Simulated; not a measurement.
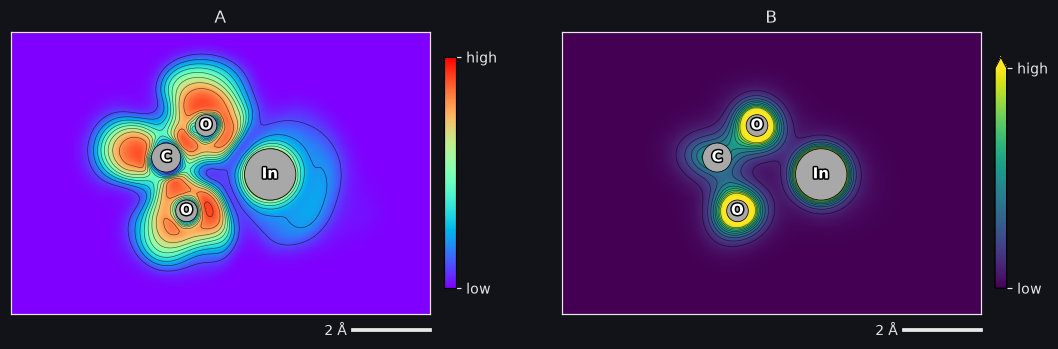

C₂H₇InO₃: 2 fields on the plane of atoms O5, In3 and O6, with unlabelled colour scales. Grey discs cover the atomic cores.

Geometry: r2SCAN-D4/def2-SVP; core potentials replace the inner electrons of In.

All numbers below come from an electronic-structure code, isolated molecule in a Gaussian basis; Kohn-Sham density functional theory, functional PBE0.

```xyz
13

C    -2.5400    2.1556    0.6713
C     0.4449   -0.6444   -0.3751
In   -1.9589    0.0931    0.7287
O    -2.8296   -1.3136    1.8583
O    -0.8221   -0.8449   -0.7647
O     0.3878   -0.1085    1.0170
H    -1.7106    2.7819    1.0306
H    -3.4189    2.3118    1.3116
H    -2.7823    2.4399   -0.3624
H    -2.4739   -2.1852    1.6344
H     1.0074    0.1131   -0.9740
H     1.0446   -1.5791   -0.3241
H     1.0428    0.5933    1.1474
```

**Which field does each panel show? The fields are: electron density and electron localisation function.**

Panel A: electron localisation function. Panel B: electron density. From the grid: C–O (1.34 Å): ρ at the midpoint is about 2.5 e/Å³; the ELF peaks at about 0.90 between the atoms: a shared but strongly polarised pair.

The run behind this (13 atoms in its input) needed 21 s (wall time) on 2 threads of Intel Xeon at 2.5 GHz (Skylake/Cascade Lake). Launch command: `dft run input.yaml --threads 2 --pin off --max-ram 4350MiB --events-out events.jsonl --progress --plain --runs-dir runs`. The host was shared, so the time is rough. The program was a development build.
